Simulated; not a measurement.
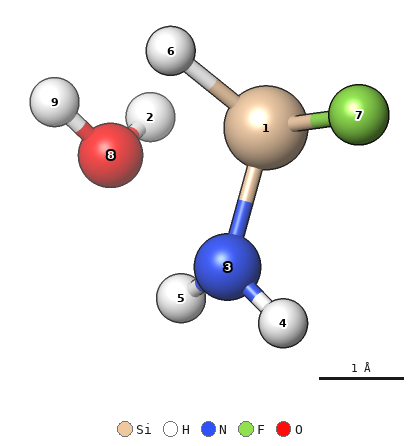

The starting structure (ball-and-stick view, seen at a tilt; atoms are numbered from 1 in the order of the input). Bond lengths as drawn: F–Si 1.64 Å, H–N 1.01 Å, H–O 0.96 Å, H–Si 1.51 Å and N–Si 1.72 Å.

SiNH₅OF: nudged elastic band

System: SiNH₅OF, multiplicity 2.
Method: UKS PBE0/def2-SVP.

It belongs to a series of runs on one base structure; here: band between the two ends. Figures and captions count atoms from 1; the log counts them from 0 in places.

## Input
```yaml
crystal:
  periodic: [false, false, false]
  atoms:
    - { symbol: Si, position_ang: [-0.197608, -0.490892, -0.252279] }
    - { symbol: H, position_ang: [0.261346, -0.84416, 2.776689] }
    - { symbol: "N", position_ang: [1.426597, 0.07612, -0.372939] }
    - { symbol: H, position_ang: [1.990744, -0.22125, -1.162246] }
    - { symbol: H, position_ang: [1.958503, 0.156084, 0.486713] }
    - { symbol: H, position_ang: [-1.135887, 0.588719, 0.22813] }
    - { symbol: F, position_ang: [-0.619988, -0.777784, -1.812474] }
    - { symbol: O, position_ang: [0.585712, -0.027259, 2.380022] }
    - { symbol: H, position_ang: [-0.072119, 0.633322, 2.628583] }
magnetization:
  spin_polarized: true
  initial_magnetization: 1
basis:
  gaussian: { orbitals: def2-SVP }
hamiltonian:
  xc: pbe0
neb:
  order_check: false
  images: 7
  f_tol: 0.05
  max_iterations: 52
  final_atoms:
    - { symbol: Si, position_ang: [-0.24847798, 0.46102282, -0.19937697] }
    - { symbol: H, position_ang: [0.16571892, -0.05142438, 2.98868353] }
    - { symbol: "N", position_ang: [1.42602789, 0.14625979, -0.3305248] }
    - { symbol: H, position_ang: [1.95353496, -0.03397231, 0.5175695] }
    - { symbol: H, position_ang: [1.98317763, 0.46066634, -1.11558989] }
    - { symbol: H, position_ang: [-0.73682559, 0.78844812, -1.58146258] }
    - { symbol: F, position_ang: [-1.04615036, -0.91437937, 0.26627516] }
    - { symbol: O, position_ang: [0.68253527, -0.60307335, 2.39162285] }
    - { symbol: H, position_ang: [0.01775925, -1.16064767, 1.96300218] }
  initial_path:
    images:
      - { positions_ang: [[-0.197608, -0.490892, -0.252279], [0.261346, -0.84416, 2.776689], [1.426597, 0.07612, -0.372939], [1.990744, -0.22125, -1.162246], [1.958503, 0.156084, 0.486713], [-1.135887, 0.588719, 0.22813], [-0.619988, -0.777784, -1.812474], [0.585712, -0.027259, 2.380022], [-0.072119, 0.633322, 2.628583]] }
      - { positions_ang: [[-0.15404558, -0.36244739, -0.18274939], [0.20761658, -0.65213003, 2.51540387], [1.48658877, 0.07933044, -0.44147771], [2.03589382, -0.36791124, -1.09691351], [2.00533389, 0.37313608, 0.16876257], [-1.03915791, 0.74848873, 0.08059384], [-0.65818021, -0.89709491, -1.49646741], [0.46425666, -0.05840075, 2.54458182], [-0.15100602, 0.22992908, 2.80846491]] }
      - { positions_ang: [[-0.11048315, -0.23400278, -0.11321978], [0.15388717, -0.46010007, 2.25411874], [1.54658055, 0.08254089, -0.51001643], [2.08104364, -0.51457248, -1.03158102], [2.05216478, 0.59018815, -0.14918785], [-0.94242882, 0.90825845, -0.06694231], [-0.69637243, -1.01640582, -1.18046081], [0.34280131, -0.08954249, 2.70914163], [-0.22989304, -0.17346384, 2.98834683]] }
      - { positions_ang: [[-0.06692073, -0.10555817, -0.04369017], [0.10015775, -0.2680701, 1.99283362], [1.60657232, 0.08575133, -0.57855514], [2.12619345, -0.66123372, -0.96624853], [2.09899567, 0.80724023, -0.46713828], [-0.84569973, 1.06802818, -0.21447847], [-0.73456464, -1.13571673, -0.86445422], [0.22134597, -0.12068424, 2.87370145], [-0.30878006, -0.57685677, 3.16822874]] }
      - { positions_ang: [[-0.02335831, 0.02288644, 0.02583944], [0.04642834, -0.07604014, 1.73154849], [1.6665641, 0.08896177, -0.64709385], [2.17134327, -0.80789496, -0.90091604], [2.14582656, 1.0242923, -0.78508871], [-0.74897064, 1.22779791, -0.36201462], [-0.77275686, -1.25502764, -0.54844763], [0.09989062, -0.15182599, 3.03826127], [-0.38766708, -0.98024969, 3.34811065]] }
      - { positions_ang: [[-0.07963822, 0.13242053, -0.03046466], [0.07625098, -0.0698862, 2.04583225], [1.60643005, 0.10328628, -0.56795159], [2.1168912, -0.6144143, -0.54629466], [2.10516432, 0.88338581, -0.867714], [-0.74593438, 1.11796046, -0.66687661], [-0.84110523, -1.16986557, -0.34476693], [0.24555178, -0.26463783, 2.87660167], [-0.2863105, -1.02534918, 3.00183354]] }
      - { positions_ang: [[-0.13591814, 0.24195463, -0.08676876], [0.10607363, -0.06373226, 2.36011601], [1.54629599, 0.11761078, -0.48880933], [2.06243912, -0.42093364, -0.19167327], [2.06450209, 0.74247932, -0.9503393], [-0.74289811, 1.00812302, -0.9717386], [-0.90945361, -1.08470351, -0.14108623], [0.39121295, -0.37744967, 2.71494206], [-0.18495392, -1.07044868, 2.65555642]] }
      - { positions_ang: [[-0.19219806, 0.35148873, -0.14307286], [0.13589628, -0.05757832, 2.67439977], [1.48616194, 0.13193529, -0.40966706], [2.00798704, -0.22745297, 0.16294811], [2.02383986, 0.60157283, -1.03296459], [-0.73986185, 0.89828557, -1.27660059], [-0.97780198, -0.99954144, 0.06259446], [0.53687411, -0.49026151, 2.55328246], [-0.08359733, -1.11554818, 2.3092793]] }
      - { positions_ang: [[-0.24847798, 0.46102282, -0.19937697], [0.16571892, -0.05142438, 2.98868353], [1.42602789, 0.14625979, -0.3305248], [1.95353496, -0.03397231, 0.5175695], [1.98317763, 0.46066634, -1.11558989], [-0.73682559, 0.78844812, -1.58146258], [-1.04615036, -0.91437937, 0.26627516], [0.68253527, -0.60307335, 2.39162285], [0.01775925, -1.16064767, 1.96300218]] }
```

Hardware: 2 threads of Arm Neoverse V2, 24 GiB of memory available, shared host.

Launched with:
```bash
dft run input.yaml --threads 2 --pin off --max-ram 3072MiB --backend cpu --events-out ev --progress --plain --runs-dir out
```

## Log
```
Engine: dft, aarch64-unknown-linux-gnu
Functional definition: PBE0
  parameter a = 0.25
  parameter kappa = 0.804
  parameter beta = 0.06672455060314922
  exchange = (1 - a)*pbe_x(kappa = kappa, mu = beta*pi^2/3) + a*exact_x
  correlation = pbe_c(beta = beta)
888 factors; integrals over basis functions are off by at most 3.6e-4 eV
mean field evaluation 1: about -14187.9962 eV, gradient 4.8e1 eV
mean field evaluation 2: about -14175.1015 eV, gradient 7.1e1 eV
mean field evaluation 4: about -14196.4384 eV, gradient 4.2e0 eV
mean field evaluation 8: about -14196.5125 eV, gradient 9.5e-2 eV
mean field evaluation 16: about -14196.5126 eV, gradient 3.8e-5 eV
mean field -14196.51256693 eV, -521.7122140927 hartree, gradient 3.8e-5 eV, S^2 0.752285; 0 other end points of the search recorded, 0 dependent functions left out
the calculation of the forces begins
reference -14196.51259253 eV, -521.7122150337 hartree; 22, 21 occupied and 63, 64 virtual orbitals, 888 factors
888 factors; integrals over basis functions are off by at most 6.5e-4 eV
mean field evaluation 32: about -14196.6365 eV, gradient 5.1e-5 eV
mean field -14196.63651808 eV, -521.7167692136 hartree, gradient 5.1e-5 eV, S^2 0.751710; 0 other end points of the search recorded, 0 dependent functions left out
[... from here on the field's lines of each further geometry are left out, up to the last ...]
NEB iter   1: max|band force component| = 7.317e1 eV/Å  barrier→ = 18.2104 eV  barrier← = 18.3344 eV  Δτ_max = 0.2000 Å  (258 SCF iters)
NEB iter   2: max|band force component| = 1.801e1 eV/Å  barrier→ = 3.4927 eV  barrier← = 3.6166 eV  Δτ_max = 0.2000 Å  (227 SCF iters)
NEB iter   3: max|band force component| = 8.879e0 eV/Å  barrier→ = 1.4938 eV  barrier← = 1.6177 eV  Δτ_max = 0.2000 Å  (218 SCF iters)
NEB iter   4: max|band force component| = 3.136e0 eV/Å  barrier→ = 0.5554 eV  barrier← = 0.6793 eV  Δτ_max = 0.2000 Å  (220 SCF iters)
NEB iter   5: max|band force component| = 2.356e0 eV/Å  barrier→ = 0.4097 eV  barrier← = 0.5336 eV  Δτ_max = 0.1860 Å  (215 SCF iters)
NEB iter   6: max|band force component| = 1.380e0 eV/Å  barrier→ = 0.2721 eV  barrier← = 0.3960 eV  Δτ_max = 0.2000 Å  (210 SCF iters)
NEB iter   7: max|band force component| = 1.824e1 eV/Å  barrier→ = 5.2543 eV  barrier← = 5.3782 eV  Δτ_max = 0.1016 Å  (217 SCF iters)
NEB iter   8: max|band force component| = 6.502e0 eV/Å  barrier→ = 1.1605 eV  barrier← = 1.2845 eV  Δτ_max = 0.2000 Å  (205 SCF iters)
NEB iter   9: max|band force component| = 2.778e0 eV/Å  barrier→ = 0.4344 eV  barrier← = 0.5584 eV  Δτ_max = 0.2000 Å  (206 SCF iters)
NEB iter  10: max|band force component| = 1.105e0 eV/Å  barrier→ = 0.2282 eV  barrier← = 0.3521 eV  Δτ_max = 0.2000 Å  (203 SCF iters)
NEB iter  11: max|band force component| = 2.197e0 eV/Å  barrier→ = 0.2883 eV  barrier← = 0.4123 eV  Δτ_max = 0.1004 Å  (206 SCF iters)
NEB iter  12: max|band force component| = 2.843e-1 eV/Å  barrier→ = 0.2092 eV  barrier← = 0.3332 eV  CI = image 5  Δτ_max = 0.2000 Å  (201 SCF iters)
NEB iter  13: max|band force component| = 4.178e-1 eV/Å  barrier→ = 0.2157 eV  barrier← = 0.3396 eV  CI = image 5  Δτ_max = 0.1006 Å  (206 SCF iters)
NEB iter  14: max|band force component| = 3.695e-1 eV/Å  barrier→ = 0.2080 eV  barrier← = 0.3319 eV  CI = image 5  Δτ_max = 0.1001 Å  (205 SCF iters)
NEB iter  15: max|band force component| = 3.100e-1 eV/Å  barrier→ = 0.2026 eV  barrier← = 0.3265 eV  CI = image 5  Δτ_max = 0.0994 Å  (208 SCF iters)
NEB iter  16: max|band force component| = 3.035e-1 eV/Å  barrier→ = 0.1969 eV  barrier← = 0.3208 eV  CI = image 5  Δτ_max = 0.0498 Å  (205 SCF iters)
NEB iter  17: max|band force component| = 1.552e-1 eV/Å  barrier→ = 0.1945 eV  barrier← = 0.3184 eV  CI = image 5  Δτ_max = 0.0499 Å  (192 SCF iters)
NEB iter  18: max|band force component| = 1.183e-1 eV/Å  barrier→ = 0.1912 eV  barrier← = 0.3151 eV  CI = image 5  Δτ_max = 0.0500 Å  (191 SCF iters)
NEB iter  19: max|band force component| = 1.252e-1 eV/Å  barrier→ = 0.1870 eV  barrier← = 0.3110 eV  CI = image 5  Δτ_max = 0.0250 Å  (190 SCF iters)
NEB iter  20: max|band force component| = 9.628e-2 eV/Å  barrier→ = 0.1845 eV  barrier← = 0.3084 eV  CI = image 5  Δτ_max = 0.0250 Å  (190 SCF iters)
NEB iter  21: max|band force component| = 1.008e-1 eV/Å  barrier→ = 0.1819 eV  barrier← = 0.3059 eV  CI = image 5  Δτ_max = 0.0500 Å  (189 SCF iters)
NEB iter  22: max|band force component| = 1.108e-1 eV/Å  barrier→ = 0.1772 eV  barrier← = 0.3012 eV  CI = image 5  Δτ_max = 0.1001 Å  (187 SCF iters)
NEB iter  23: max|band force component| = 1.362e-1 eV/Å  barrier→ = 0.1662 eV  barrier← = 0.2902 eV  CI = image 5  Δτ_max = 0.1002 Å  (196 SCF iters)
NEB iter  24: max|band force component| = 8.405e-1 eV/Å  barrier→ = 0.1593 eV  barrier← = 0.2832 eV  CI = image 2  Δτ_max = 0.0995 Å  (191 SCF iters)
NEB iter  25: max|band force component| = 7.274e-1 eV/Å  barrier→ = 0.1633 eV  barrier← = 0.2873 eV  CI = image 2  Δτ_max = 0.1974 Å  (199 SCF iters)
NEB iter  26: max|band force component| = 2.670e-1 eV/Å  barrier→ = 0.1731 eV  barrier← = 0.2971 eV  CI = image 2  Δτ_max = 0.1875 Å  (211 SCF iters)
NEB iter  27: max|band force component| = 4.383e-1 eV/Å  barrier→ = 0.1773 eV  barrier← = 0.3013 eV  CI = image 2  Δτ_max = 0.0993 Å  (203 SCF iters)
NEB iter  28: max|band force component| = 2.360e-1 eV/Å  barrier→ = 0.1768 eV  barrier← = 0.3008 eV  CI = image 2  Δτ_max = 0.0980 Å  (194 SCF iters)
NEB iter  29: max|band force component| = 2.018e-1 eV/Å  barrier→ = 0.1738 eV  barrier← = 0.2977 eV  CI = image 2  Δτ_max = 0.0646 Å  (189 SCF iters)
NEB iter  30: max|band force component| = 1.661e-1 eV/Å  barrier→ = 0.1705 eV  barrier← = 0.2944 eV  CI = image 2  Δτ_max = 0.0992 Å  (197 SCF iters)
NEB iter  31: max|band force component| = 1.243e-1 eV/Å  barrier→ = 0.1703 eV  barrier← = 0.2943 eV  CI = image 2  Δτ_max = 0.0843 Å  (197 SCF iters)
NEB iter  32: max|band force component| = 5.965e-2 eV/Å  barrier→ = 0.1705 eV  barrier← = 0.2945 eV  CI = image 2  Δτ_max = 0.0799 Å  (193 SCF iters)
the calculation of the forces begins
reference -14196.55637607 eV, -521.7138240492 hartree; 22, 21 occupied and 63, 64 virtual orbitals, 888 factors
888 factors; integrals over basis functions are off by at most 7.2e-4 eV
mean field -14196.34270631 eV, -521.7059718300 hartree, gradient 8.5e-5 eV, S^2 0.751641; 1 other end points of the search recorded, 0 dependent functions left out
the calculation of the forces begins
reference -14196.34273228 eV, -521.7059727847 hartree; 22, 21 occupied and 63, 64 virtual orbitals, 888 factors
NEB iter  33: max|band force component| = 4.862e-2 eV/Å  barrier→ = 0.1699 eV  barrier← = 0.2938 eV  CI = image 2  Δτ_max = 0.0000 Å  (397 SCF iters)
```

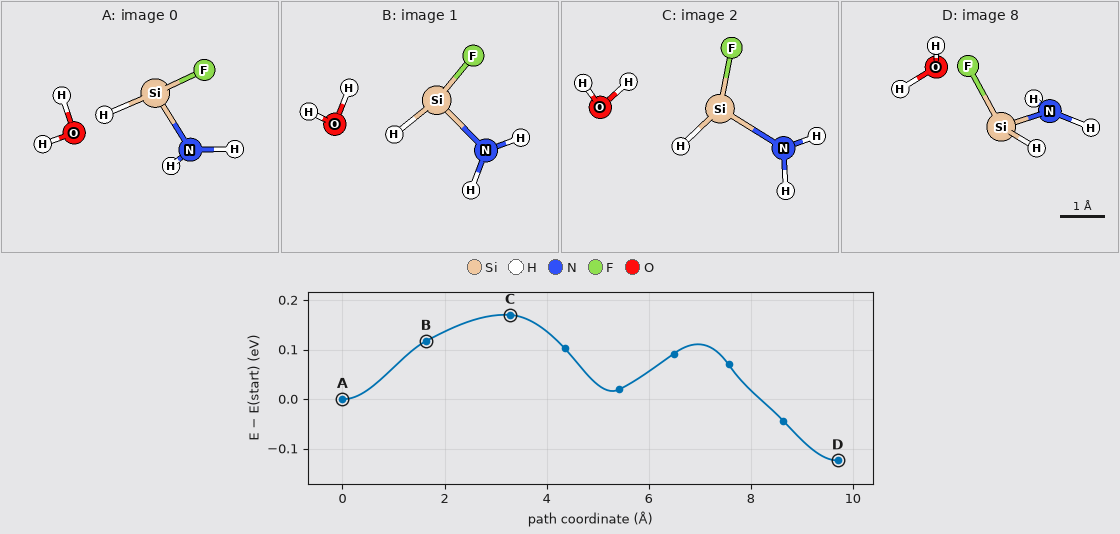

Images of the last band (counted from 0; ball-and-stick, seen at a tilt) above the energy along the path; the line is a cubic interpolation that uses the forces. The highest image is number 2, 0.170 eV above the start and 0.294 eV above the end (the climbing image); the end lies 0.124 eV below the start. A further maximum stands at image 5, 0.092 eV from the start, so the path isn't one elementary step. The path is 9.71 Å long. The band converged in 33 iterations.

```
Total energy: -14196.34273228 eV, -521.7059727847 hartree
Atom 0 at     0.288524    -0.177541    -0.015292 Å, force    -0.018894     0.009685    -0.018993 eV/Å
Atom 1 at     0.242725    -1.014982     2.823694 Å, force     0.000475    -0.002689     0.001930 eV/Å
Atom 2 at     1.640013     0.116186    -1.029781 Å, force    -0.023483    -0.010735     0.014855 eV/Å
Atom 3 at     2.314274    -0.591931    -1.291805 Å, force     0.011879     0.003082    -0.009079 eV/Å
Atom 4 at     1.980581     1.057431    -1.187203 Å, force     0.021808     0.003073    -0.008604 eV/Å
Atom 5 at    -0.309431     1.166616     0.252314 Å, force    -0.000669    -0.002038     0.008783 eV/Å
Atom 6 at    -0.848453    -1.076354    -0.785373 Å, force     0.013198     0.000515     0.016467 eV/Å
Atom 7 at    -0.078223    -0.156615     3.123967 Å, force    -0.006009     0.002995    -0.010230 eV/Å
Atom 8 at    -1.032709    -0.229911     3.009677 Å, force     0.001694    -0.003887     0.004872 eV/Å
Dipole moment:     0.290616    -0.063268    -0.043823 e Å
this run last wrote the band of iteration 33 to [file]
```

## The last band as extended XYZ (Å, eV, eV/Å)
```
9
Properties=species:S:1:pos:R:3:forces:R:3 image=0 energy=-14196.51257
Si   -0.1976   -0.4909   -0.2523    0.0060   0.0025  -0.0002
H     0.2613   -0.8442    2.7767    0.0007   0.0093  -0.0041
N     1.4266    0.0761   -0.3729    0.0045  -0.0102  -0.0220
H     1.9907   -0.2213   -1.1622   -0.0064   0.0094   0.0154
H     1.9585    0.1561    0.4867   -0.0030  -0.0042  -0.0013
H    -1.1359    0.5887    0.2281   -0.0051   0.0027   0.0026
F    -0.6200   -0.7778   -1.8125    0.0048  -0.0006   0.0056
O     0.5857   -0.0273    2.3800   -0.0221   0.0132   0.0113
H    -0.0721    0.6333    2.6286    0.0206  -0.0222  -0.0072
9
Properties=species:S:1:pos:R:3:forces:R:3 image=1 energy=-14196.39531
Si   -0.0613   -0.3215   -0.1796   -0.0185  -0.0105  -0.0308
H     0.3459   -0.9974    2.7086   -0.0027   0.0040  -0.0014
N     1.5254    0.0825   -0.7154    0.0061   0.0090   0.0194
H     2.1623   -0.6262   -1.0632   -0.0131  -0.0058   0.0061
H     2.0277    0.8244   -0.2393    0.0021  -0.0029   0.0359
H    -0.7314    0.9777    0.1601   -0.0179  -0.0067   0.0007
F    -0.8477   -0.9915   -1.4518    0.0012  -0.0006  -0.0115
O     0.3562   -0.0373    2.8004    0.0182   0.0099  -0.0156
H    -0.5797    0.1824    2.8806    0.0246   0.0036  -0.0029
9
Properties=species:S:1:pos:R:3:forces:R:3 image=2 energy=-14196.34271
Si    0.2885   -0.1775   -0.0153   -0.0189   0.0097  -0.0190
H     0.2427   -1.0150    2.8237    0.0005  -0.0027   0.0019
N     1.6400    0.1162   -1.0298   -0.0235  -0.0107   0.0149
H     2.3143   -0.5919   -1.2918    0.0119   0.0031  -0.0091
H     1.9806    1.0574   -1.1872    0.0218   0.0031  -0.0086
H    -0.3094    1.1666    0.2523   -0.0007  -0.0020   0.0088
F    -0.8485   -1.0764   -0.7854    0.0132   0.0005   0.0165
O    -0.0782   -0.1566    3.1240   -0.0060   0.0030  -0.0102
H    -1.0327   -0.2299    3.0097    0.0017  -0.0039   0.0049
9
Properties=species:S:1:pos:R:3:forces:R:3 image=3 energy=-14196.40980
Si    0.5369   -0.0402    0.1843   -0.0107   0.0190   0.0162
H     0.3020   -0.9023    2.9959   -0.0010   0.0185   0.0224
N     1.5566    0.1243   -1.1931   -0.0046   0.0055  -0.0289
H     2.2764   -0.5456   -1.4351   -0.0030  -0.0077  -0.0150
H     1.7529    1.0457   -1.5678    0.0025  -0.0045  -0.0328
H    -0.1599    1.2767    0.3054    0.0332   0.0228   0.0154
F    -0.6277   -1.1704   -0.0886    0.0322   0.0100   0.0844
O    -0.2967   -0.1464    2.9639   -0.0357  -0.0472  -0.0315
H    -1.1433   -0.5490    2.7353   -0.0129  -0.0165  -0.0302
9
Properties=species:S:1:pos:R:3:forces:R:3 image=4 energy=-14196.49324
Si    0.6025    0.2040    0.2549    0.0554  -0.0231   0.0117
H     0.2082   -0.4932    3.3377   -0.0056   0.0019  -0.0073
N     1.4995    0.0511   -1.2093   -0.0173   0.0300  -0.0093
H     2.1944   -0.6747   -1.3420    0.0097   0.0050  -0.0065
H     1.7026    0.8713   -1.7702   -0.0016   0.0007  -0.0067
H    -0.2696    1.4075    0.0725   -0.0078  -0.0193   0.0220
F    -0.3444   -1.1476    0.3658   -0.0121  -0.0365  -0.0148
O    -0.6027   -0.2035    2.9049    0.0054   0.0128   0.0022
H    -0.7932   -0.9220    2.2859   -0.0262   0.0284   0.0087
9
Properties=species:S:1:pos:R:3:forces:R:3 image=5 energy=-14196.42087
Si    0.2769    0.3618    0.0631    0.0466  -0.0464  -0.0149
H     0.4399   -0.2880    3.2197    0.0253  -0.0356   0.0019
N     1.5614    0.0644   -1.0430   -0.0286   0.0181   0.0310
H     2.3739   -0.4821   -0.7804    0.0084   0.0035  -0.0256
H     1.7781    0.7311   -1.7752   -0.0026   0.0165  -0.0220
H    -0.7096    1.2370   -0.6491   -0.0019  -0.0024   0.0153
F    -0.4429   -1.0895    0.3797    0.0172  -0.0102   0.0070
O    -0.5083   -0.4140    3.1143   -0.0542   0.0417  -0.0025
H    -0.5722   -1.0278    2.3712   -0.0104   0.0148   0.0098
9
Properties=species:S:1:pos:R:3:forces:R:3 image=6 energy=-14196.44280
Si    0.1829    0.3596   -0.0094   -0.0166  -0.0048  -0.0207
H    -0.2354    0.1515    3.1786   -0.0985   0.0702  -0.0120
N     1.6339    0.0866   -0.8789   -0.0082   0.0013   0.0333
H     2.4518   -0.3575   -0.4781   -0.0053   0.0004   0.0204
H     1.8625    0.6620   -1.6820    0.0065  -0.0214   0.0063
H    -0.7199    1.1073   -0.9450    0.0064   0.0160  -0.0218
F    -0.5497   -1.0798    0.3252   -0.0414   0.0292  -0.0121
O     0.0550   -0.7568    3.0614    0.1434  -0.0911   0.0054
H    -0.4839   -1.0800    2.3285    0.0136   0.0003   0.0013
9
Properties=species:S:1:pos:R:3:forces:R:3 image=7 energy=-14196.55635
Si   -0.0512    0.4040   -0.0640   -0.0185   0.0003  -0.0047
H    -0.1588    0.0456    3.0644    0.0198  -0.0094  -0.0086
N     1.5614    0.1254   -0.5679   -0.0180   0.0061   0.0318
H     2.2981   -0.1743    0.0592   -0.0199   0.0073   0.0478
H     1.9142    0.5422   -1.4218    0.0063  -0.0226   0.0221
H    -0.7469    0.9782   -1.2646    0.0011  -0.0043  -0.0263
F    -0.8117   -1.0302    0.2596   -0.0382   0.0158  -0.0063
O     0.4068   -0.6297    2.6723    0.0400   0.0127  -0.0374
H    -0.2147   -1.1682    2.1630    0.0274  -0.0059  -0.0184
9
Properties=species:S:1:pos:R:3:forces:R:3 image=8 energy=-14196.63652
Si   -0.2485    0.4610   -0.1994    0.0002  -0.0049   0.0037
H     0.1657   -0.0514    2.9887   -0.0060  -0.0006   0.0003
N     1.4260    0.1463   -0.3305   -0.0038   0.0118  -0.0157
H     1.9535   -0.0340    0.5176    0.0139  -0.0018   0.0057
H     1.9832    0.4607   -1.1156   -0.0035  -0.0073   0.0106
H    -0.7368    0.7884   -1.5815   -0.0023   0.0028  -0.0041
F    -1.0461   -0.9144    0.2663   -0.0032  -0.0011  -0.0005
O     0.6825   -0.6031    2.3916    0.0129   0.0024  -0.0012
H     0.0178   -1.1606    1.9630   -0.0083  -0.0015   0.0012
```

## Results in brief

```json
{"quantity": "outcome", "value": "converged"}
{"quantity": "highest image above the start", "value": "0.170 eV"}
{"quantity": "highest image above the end", "value": "0.294 eV"}
{"quantity": "wall time", "value": "8.7 min (CPU time 17 min)"}
{"quantity": "peak memory", "value": "0.22 GiB"}
```

## Remarks

Whether the highest image is a saddle point, and of what order, was not checked.
